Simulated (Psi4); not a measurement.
## C$_{2}$H$_{6}$O$_{2}$: energy and gradient calculation

System: C$_{2}$H$_{6}$O$_{2}$, SMILES OCCO.
Method: PBE0/cc-pVDZ, RKS (Psi4 1.11).

The geometry comes from this level: PBE0-D4/def2-TZVP.

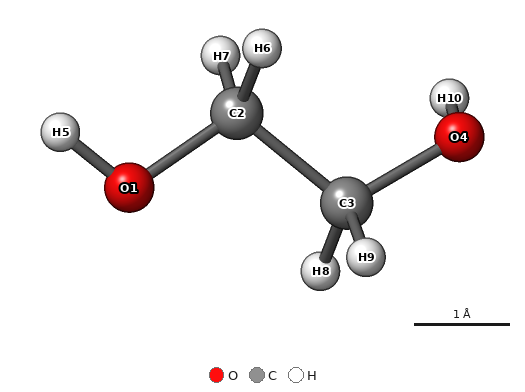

Figure 1. The structure (ball-and-stick view, seen at a tilt; atoms are numbered from 1 in the order of the input). Bond lengths as drawn: C–C 1.51 Å, C–H 1.09 to 1.10 Å, C–O 1.41 Å and H–O 0.96 Å.

### Key numbers

| quantity | value |
| --- | --- |
| outcome | converged |
| total energy | −230.002004 hartree |
| basis functions | 86 |
| largest force | 0.458 eV/Å |
| HOMO | −7.61 eV |
| LUMO | 1.72 eV |
| dipole moment | 2.15 D |
| hardware | 1 thread of AMD EPYC (Zen 3), 24 GiB of memory available, shared host |
| wall time | 11 s |
| peak memory | 0.72 GiB |

### Input file (calc.inp)
```
memory 1600 mb

molecule system {
  0 1
  O     -1.732000     0.054800    -0.233100
  C     -0.380800     0.456800    -0.281400
  C      0.425300    -0.548600     0.513500
  O      1.797400    -0.224600     0.528400
  H     -2.268700     0.718300    -0.670600
  H     -0.233000     1.454800     0.151200
  H     -0.009800     0.482600    -1.318200
  H      0.244000    -1.555600     0.116200
  H      0.091100    -0.540900     1.552900
  H      2.149700    -0.348800    -0.356200
  symmetry c1
}

set {
  basis cc-pVDZ
  scf_type df
  guess core
}

energy_value, wavefunction = gradient("pbe0", return_wfn=True)
print_variables()
```

Launched with:
```bash
psi4 -i calc.inp -o calc.out -n 1
```

### Log
```
Psi4 1.11 release

gradient() will perform analytic gradient computation.

   => Loading Basis Set <=

    Name: CC-PVDZ
    Role: ORBITAL
    Keyword: BASIS

         ---------------------------------------------------------
                                   SCF
                              RKS Reference
                        1 Threads,   1525 MiB Core
         ---------------------------------------------------------

  ==> Geometry <==

    Molecular point group: c1
    Full point group: C1

    Geometry (in Angstrom), charge = 0, multiplicity = 1:

       Center              X                  Y                   Z               Mass
    ------------   -----------------  -----------------  -----------------  -----------------
         O           -1.757036091525     0.112918589466    -0.345608943188    15.994914619570
         C           -0.405836091525     0.514918589466    -0.393908943188    12.000000000000
         C            0.400263908475    -0.490481410534     0.400991056812    12.000000000000
         O            1.772363908475    -0.166481410534     0.415891056812    15.994914619570
         H           -2.293736091525     0.776418589466    -0.783108943188     1.007825032230
         H           -0.258036091525     1.512918589466     0.038691056812     1.007825032230
         H           -0.034836091525     0.540718589466    -1.430708943188     1.007825032230
         H            0.218963908475    -1.497481410534     0.003691056812     1.007825032230
         H            0.066063908475    -0.482781410534     1.440391056812     1.007825032230
         H            2.124663908475    -0.290681410534    -0.468708943188     1.007825032230

  Running in c1 symmetry.

  Rotational constants: A =      1.00964  B =      0.13316  C =      0.12428 [cm^-1]
  Rotational constants: A =  30268.28111  B =   3992.14214  C =   3725.95075 [MHz]
  Nuclear repulsion =  130.713669437011305

  Charge       = 0
  Multiplicity = 1
  Electrons    = 34
  Nalpha       = 17
  Nbeta        = 17

  ==> Algorithm <==

  SCF Algorithm Type is DF.
  DIIS enabled.
  MOM disabled.
  Fractional occupation disabled.
  Guess Type is CORE.
  Energy threshold   = 1.00e-08
  Density threshold  = 1.00e-08
  Integral threshold = 1.00e-12

  ==> Primary Basis <==

  Basis Set: CC-PVDZ
    Blend: CC-PVDZ
    Number of shells: 42
    Number of basis functions: 86
    Number of Cartesian functions: 90
    Spherical Harmonics?: true
    Max angular momentum: 2

  ==> DFT Potential <==

   => LibXC <=

    Version 7.1.2

   => Composite Functional: PBE0 <=

    PBE0 Hyb-GGA Exchange-Correlation Functional

    Deriv               =              1
    GGA                 =           TRUE
    Meta                =          FALSE

    Exchange Hybrid     =           TRUE
    MP2 Hybrid          =          FALSE

   => Exchange Functionals <=

    0.7500   Perdew, Burke & Ernzerhof

   => Exact (HF) Exchange <=

    0.2500               HF

   => Correlation Functionals <=

    1.0000   Perdew, Burke & Ernzerhof

   => LibXC Density Thresholds  <==

    XC_HYB_GGA_XC_PBEH:  1.00E-15

   => Molecular Quadrature <=

    Radial Scheme          =       TREUTLER
    Pruning Scheme         =           NONE
    Nuclear Scheme         =       TREUTLER

    Blocking Scheme        =         OCTREE
    BS radius alpha        =              1
    Pruning alpha          =              1
    Radial Points          =             75
    Spherical Points       =            302
    Total Points           =         214630
    Total Blocks           =           1644
    Max Points             =            256
    Max Functions          =             86
    Weights Tolerance      =       1.00E-15

   => Loading Basis Set <=

    Name: (CC-PVDZ AUX)
    Role: JKFIT
    Keyword: DF_BASIS_SCF

  ==> Integral Setup <==

  DFHelper Memory: AOs need 0.025 GiB; user supplied 0.640 GiB.
  SCF_SUBTYPE=INCORE selected. In-core MEM_DF algorithm will be used.
  Using in-core AOs.

  ==> MemDFJK: Density-Fitted J/K Matrices <==

    J tasked:                   Yes
    K tasked:                   Yes
    wK tasked:                   No
    Memory [MiB]:               655
    Algorithm:                 Core
    Schwarz Cutoff:           1E-12
    Mask sparsity (%):       0.2975
    Fitting Condition:        1E-10

   => Auxiliary Basis Set <=

  Basis Set: (CC-PVDZ AUX)
    Blend: CC-PVDZ-JKFIT
    Number of shells: 150
    Number of basis functions: 418
    Number of Cartesian functions: 474
    Spherical Harmonics?: true
    Max angular momentum: 3

  Cached 100.0% of DFT collocation blocks in 0.478 [GiB].

  Minimum eigenvalue in the overlap matrix is 4.9372050335E-03.
  Reciprocal condition number of the overlap matrix is 9.1479631502E-04.
    Using symmetric orthogonalization.

  ==> Pre-Iterations <==

  SCF Guess: Core (One-Electron) Hamiltonian.

   -------------------------------------------------------
    Irrep   Nso     Nmo     Nalpha   Nbeta   Ndocc  Nsocc
   -------------------------------------------------------
     A         86      86      17      17      17       0
   -------------------------------------------------------
    Total      86      86      17      17      17       0
   -------------------------------------------------------

  ==> Iterations <==

                           Total Energy        Delta E     RMS |[F,P]|

   @DF-RKS iter   1:  -203.95685323032097   -2.03957e+02   5.94643e-02 DIIS/ADIIS
   @DF-RKS iter   2:  -195.74150901870973    8.21534e+00   5.68365e-02 DIIS/ADIIS
   @DF-RKS iter   3:  -229.49520009175509   -3.37537e+01   1.14687e-02 DIIS/ADIIS
   @DF-RKS iter   4:  -229.92544604505593   -4.30246e-01   4.98942e-03 DIIS/ADIIS
   @DF-RKS iter   5:  -229.96670803562355   -4.12620e-02   3.45691e-03 DIIS/ADIIS
   @DF-RKS iter   6:  -230.00171591655300   -3.50079e-02   2.79359e-04 DIIS/ADIIS
   @DF-RKS iter   7:  -230.00196388114549   -2.47965e-04   1.18764e-04 DIIS/ADIIS
   @DF-RKS iter   8:  -230.00199927054351   -3.53894e-05   4.19046e-05 DIIS
   @DF-RKS iter   9:  -230.00200395162730   -4.68108e-06   4.89347e-06 DIIS
   @DF-RKS iter  10:  -230.00200402940203   -7.77747e-08   7.28557e-07 DIIS
   @DF-RKS iter  11:  -230.00200403096528   -1.56325e-09   3.42190e-07 DIIS
   @DF-RKS iter  12:  -230.00200403136245   -3.97165e-10   6.28748e-08 DIIS
   @DF-RKS iter  13:  -230.00200403137575   -1.33014e-11   8.09277e-09 DIIS
  Energy and wave function converged.

  ==> Post-Iterations <==

   Electrons on quadrature grid:
      Ntotal   =   33.9999803759 ; deviation = -1.962e-05

    Orbital Energies [Eh]
    ---------------------

    Doubly Occupied:

       1A    -19.211091     2A    -19.209444     3A    -10.271673
       4A    -10.267648     5A     -1.055063     6A     -1.043290
       7A     -0.755675     8A     -0.633934     9A     -0.541735
      10A     -0.509657    11A     -0.470280    12A     -0.440936
      13A     -0.407237    14A     -0.357430    15A     -0.333782
      16A     -0.281972    17A     -0.279489

    Virtual:

      18A      0.063272    19A      0.068847    20A      0.119199
      21A      0.131524    22A      0.141464    23A      0.181585
      24A      0.206103    25A      0.254816    26A      0.269507
      27A      0.452556    28A      0.459235    29A      0.527228
      30A      0.535234    31A      0.571519    32A      0.598002
      33A      0.625780    34A      0.641789    35A      0.660386
      36A      0.672969    37A      0.687700    38A      0.705363
      39A      0.897277    40A      0.917604    41A      0.922540
      42A      0.996119    43A      1.036844    44A      1.067429
      45A      1.080694    46A      1.115692    47A      1.230060
      48A      1.242953    49A      1.300369    50A      1.355413
      51A      1.364227    52A      1.398021    53A      1.465885
      54A      1.533707    55A      1.614203    56A      1.627711
      57A      1.652615    58A      1.674015    59A      1.684755
      60A      1.713262    61A      1.742171    62A      1.786396
      63A      1.851287    64A      1.862807    65A      1.917121
      66A      2.001753    67A      2.042770    68A      2.071819
      69A      2.139719    70A      2.188484    71A      2.261206
      72A      2.334026    73A      2.434029    74A      2.449029
      75A      2.497896    76A      2.544308    77A      2.929567
      78A      2.971278    79A      2.995303    80A      3.038259
      81A      3.090294    82A      3.148465    83A      3.229590
      84A      3.285097    85A      3.712801    86A      3.728462

    Final Occupation by Irrep:
              A
    DOCC [    17 ]
    NA   [    17 ]
    NB   [    17 ]

  @DF-RKS Final Energy:  -230.00200403137575

   => Energetics <=

    Nuclear Repulsion Energy =            130.7136694370113048
    One-Electron Energy =                -572.9984003132246926
    Two-Electron Energy =                 235.1201950143435511
    DFT Exchange-Correlation Energy =     -22.8374681695058719
    Empirical Dispersion Energy =           0.0000000000000000
    VV10 Nonlocal Energy =                  0.0000000000000000
    Total Energy =                       -230.0020040313757477

Computation Completed

Properties will be evaluated at   0.000000,   0.000000,   0.000000 [a0]

Properties computed using the SCF density matrix

 Multipole Moments:

 ------------------------------------------------------------------------------------
     Multipole            Electronic (a.u.)      Nuclear  (a.u.)        Total (a.u.)
 ------------------------------------------------------------------------------------

 L = 1.  Multiply by 2.5417464519 to convert [e a0] to [Debye]
 Dipole X            :          0.0148208           -0.1657802           -0.1509594
 Dipole Y            :         -0.1843575            0.5238926            0.3395352
 Dipole Z            :          0.3640111           -1.1243947           -0.7603836
 Magnitude           :                                                    0.8463192

 ------------------------------------------------------------------------------------

	total time  =          8 seconds =       0.13 minutes

         ------------------------------------------------------------
                                   SCF GRAD
         ------------------------------------------------------------

  ==> Geometry <==

    Molecular point group: c1
    Full point group: C1

    Geometry (in Angstrom), charge = 0, multiplicity = 1:

       Center              X                  Y                   Z               Mass
    ------------   -----------------  -----------------  -----------------  -----------------
         O           -1.757036091525     0.112918589466    -0.345608943188    15.994914619570
         C           -0.405836091525     0.514918589466    -0.393908943188    12.000000000000
         C            0.400263908475    -0.490481410534     0.400991056812    12.000000000000
         O            1.772363908475    -0.166481410534     0.415891056812    15.994914619570
         H           -2.293736091525     0.776418589466    -0.783108943188     1.007825032230
         H           -0.258036091525     1.512918589466     0.038691056812     1.007825032230
         H           -0.034836091525     0.540718589466    -1.430708943188     1.007825032230
         H            0.218963908475    -1.497481410534     0.003691056812     1.007825032230
         H            0.066063908475    -0.482781410534     1.440391056812     1.007825032230
         H            2.124663908475    -0.290681410534    -0.468708943188     1.007825032230

  Nuclear repulsion =  130.713669437011305

  ==> Basis Set <==

  Basis Set: CC-PVDZ
    Blend: CC-PVDZ
    Number of shells: 42
    Number of basis functions: 86
    Number of Cartesian functions: 90
    Spherical Harmonics?: true
    Max angular momentum: 2

  ==> DFJKGrad: Density-Fitted SCF Gradients <==

    Gradient:                    1
    J tasked:                  Yes
    K tasked:                  Yes
    wK tasked:                  No
    Integrals threads:           1
    Memory [MiB]:             1144
    Schwarz Cutoff:          1E-12
    Fitting Condition:       1E-10

   => Auxiliary Basis Set <=

  Basis Set: (CC-PVDZ AUX)
    Blend: CC-PVDZ-JKFIT
    Number of shells: 150
    Number of basis functions: 418
    Number of Cartesian functions: 474
    Spherical Harmonics?: true
    Max angular momentum: 3

  ==> DFT Potential <==

   => LibXC <=

    Version 7.1.2

   => Composite Functional: PBE0 <=

    PBE0 Hyb-GGA Exchange-Correlation Functional

    Deriv               =              1
    GGA                 =           TRUE
    Meta                =          FALSE

    Exchange Hybrid     =           TRUE
    MP2 Hybrid          =          FALSE

   => Exchange Functionals <=

    0.7500   Perdew, Burke & Ernzerhof

   => Exact (HF) Exchange <=

    0.2500               HF

   => Correlation Functionals <=

    1.0000   Perdew, Burke & Ernzerhof

   => LibXC Density Thresholds  <==

    XC_HYB_GGA_XC_PBEH:  1.00E-15

   => Molecular Quadrature <=

    Radial Scheme          =       TREUTLER
    Pruning Scheme         =           NONE
    Nuclear Scheme         =       TREUTLER

    Blocking Scheme        =         OCTREE
    BS radius alpha        =              1
    Pruning alpha          =              1
    Radial Points          =             75
    Spherical Points       =            302
    Total Points           =         214630
    Total Blocks           =           1644
    Max Points             =            256
    Max Functions          =             86
    Weights Tolerance      =       1.00E-15

  -Total Gradient:
     Atom            X                  Y                   Z
    ------   -----------------  -----------------  -----------------
       1       -0.001611268104     0.005169143923    -0.003267892588
       2        0.007329971458     0.003591529914    -0.001697167291
       3       -0.006366074648    -0.004089455807     0.004714770626
       4        0.000533439433    -0.001680778223    -0.006476686506
       5        0.000974571362    -0.003605499012     0.002176126821
       6       -0.002129521820    -0.005446460225    -0.002024654037
       7       -0.003200838287    -0.000474432298     0.005313179984
       8        0.002326748776     0.005436635011     0.001911320410
       9        0.002003337053     0.000049591623    -0.005237076463
      10        0.000156468248     0.001041834173     0.004519863236

	total time  =          2 seconds =       0.03 minutes

  Variable Map:
  ----------------------------------------------------------------------------
  "CURRENT ENERGY"              =>    -230.002004031376
  "CURRENT REFERENCE ENERGY"    =>    -230.002004031376
  "DD SOLVATION ENERGY"         =>       0.000000000000
  "DFT FUNCTIONAL TOTAL ENERGY" =>    -230.002004031376
  "DFT TOTAL ENERGY"            =>    -230.002004031376
  "DFT VV10 ENERGY"             =>       0.000000000000
  "DFT XC ENERGY"               =>     -22.837468169506
  "GRID ELECTRONS ALPHA"        =>      16.999990187945
  "GRID ELECTRONS BETA"         =>      16.999990187945
  "GRID ELECTRONS TOTAL"        =>      33.999980375890
  "NUCLEAR REPULSION ENERGY"    =>     130.713669437011
  "ONE-ELECTRON ENERGY"         =>    -572.998400313225
  "PCM POLARIZATION ENERGY"     =>       0.000000000000
  "PE ENERGY"                   =>       0.000000000000
  "SCF ITERATION ENERGY"        =>    -230.002004031376
  "SCF ITERATIONS"              =>      13.000000000000
  "SCF TOTAL ENERGY"            =>    -230.002004031376
  "TWO-ELECTRON ENERGY"         =>     235.120195014344
  "XC GRID RADIAL POINTS"       =>      75.000000000000
  "XC GRID SPHERICAL POINTS"    =>     302.000000000000
  "XC GRID TOTAL POINTS"        =>  214630.000000000000

  Array Variable Map:
  ----------------------------------------------------------------------------
  "CURRENT DIPOLE"              =>      -0.150959430591 ... -0.760383649580 1 by 3
  "CURRENT GRADIENT"            =>      -0.001611268104 ... 0.004519863236 10 by 3
  "DFT TOTAL GRADIENT"          =>      -0.001611268104 ... 0.004519863236 10 by 3
  "SCF DIPOLE"                  =>      -0.150959430591 ... -0.760383649580 1 by 3
  "SCF TOTAL ENERGIES"          =>    -203.956853230321 ... -230.002004031376 1 by 13
  "SCF TOTAL GRADIENT"          =>      -0.001611268104 ... 0.004519863236 10 by 3

    Psi4 run time: 0:00:09.39
```

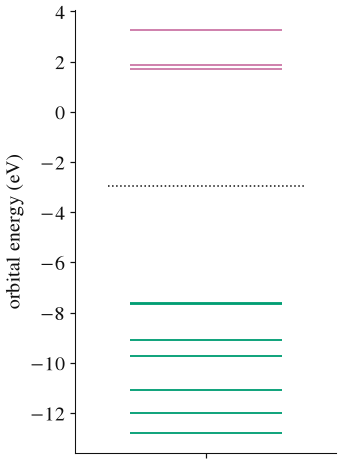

Figure 2. Orbital energies near the frontier; the dotted line parts filled from empty levels, and levels within 0.02 eV of each other stand side by side. Highest filled −7.61 eV, lowest empty 1.72 eV, 9.33 eV apart.
